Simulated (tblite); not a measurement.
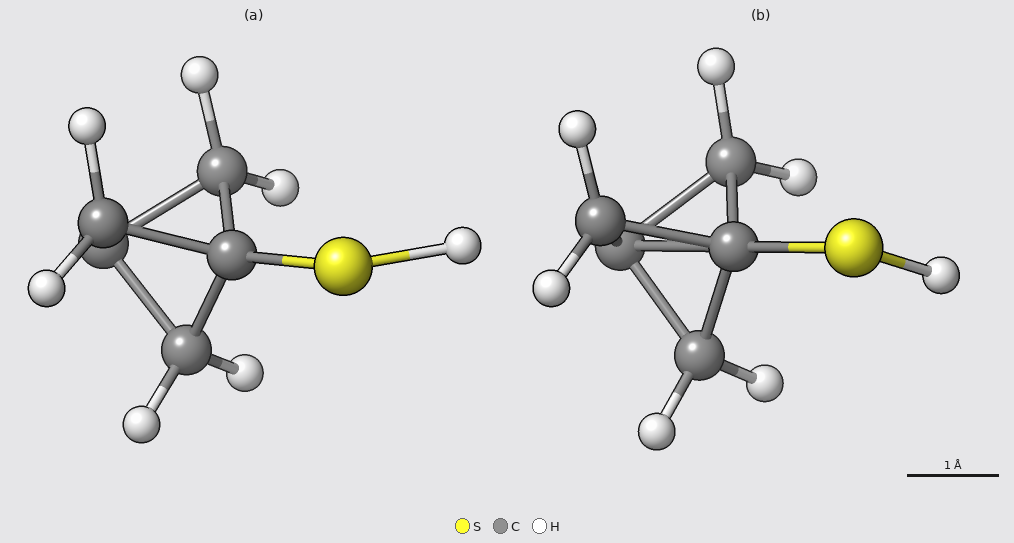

The structure of C₅H₇S (multiplicity 2) before (left) and after (right) a relaxation, at one scale.

The picture is a ball-and-stick view, seen at a tilt.

Method: GFN2-xTB geometry optimisation, gas phase (tblite). 

**What changed between the two?**

An H atom moves most after the best rigid fit: 0.61 Å. By element the largest moves are H 0.61 Å, S 0.25 Å, C 0.12 Å. Among the contacts that change: C–C 1.914 → 1.732 Å, C–S 1.678 → 1.854 Å, C–C 1.480 → 1.532 Å, H–S 1.378 → 1.331 Å. Bond angles that change, for instance: C–S–H 121.7° → 93.7°, C–C–C 78.9° → 68.9°, C–C–H 108.2° → 117.5°. Groups turn about C–S by about 30°. After 61 geometry steps the energy has fallen by 1.600 eV.

Time and hardware: the GFN2-xTB geometry optimisation behind this (13 atoms in its input) took 0.19 s of wall time on one thread of AMD EPYC 9R45, with a peak memory of 0.18 GiB. The host was shared with other jobs.
